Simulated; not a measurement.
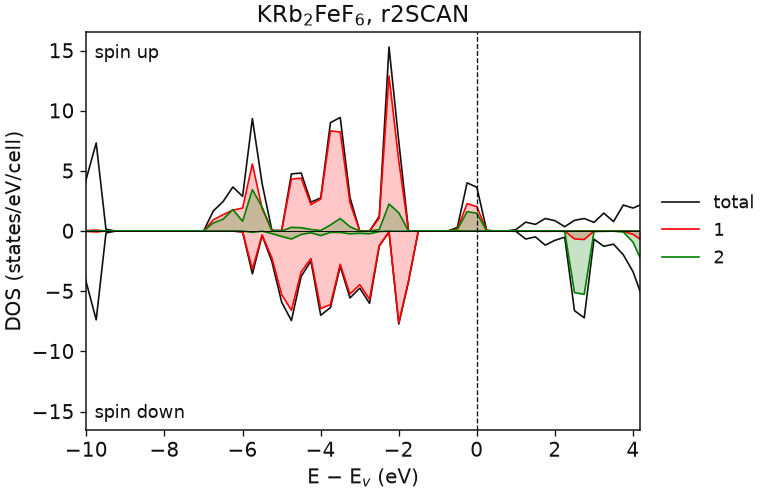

Density of states. Energies are counted from the top of the valence band. The partial curves are projected on Löwdin-orthogonalised atomic shells; they sum to less than the total at higher energies, where shells without a projector contribute. Spin-down states are drawn negative.

System: KRb$_{2}$FeF$_{6}$ (slab), 10 atoms in the cell.

Computed with an electronic-structure code: DFT with r2SCAN, PAW plane waves, spin-polarised, 4×4×1 k mesh, 500 eV cutoff, Fermi-Dirac smearing of 0.1 eV.

Question: The numbered curves are projections. Which is which? The candidates: F 2p, Fe 3d.

Answer: 1 is F 2p; 2 is Fe 3d.

Question: Metal or insulator, going by the density of states?

Answer: There is a gap; over the k points computed it is 1.18 eV.

Gaps of Fe, Co and Ni magnets come out somewhat low on these PAW datasets.

The run behind this (10 atoms in its input) needed 2.2 min of wall time on 2 threads of Arm Neoverse V1, with a peak memory of 1.8 GiB. The host was shared with other jobs. The program was a development build.
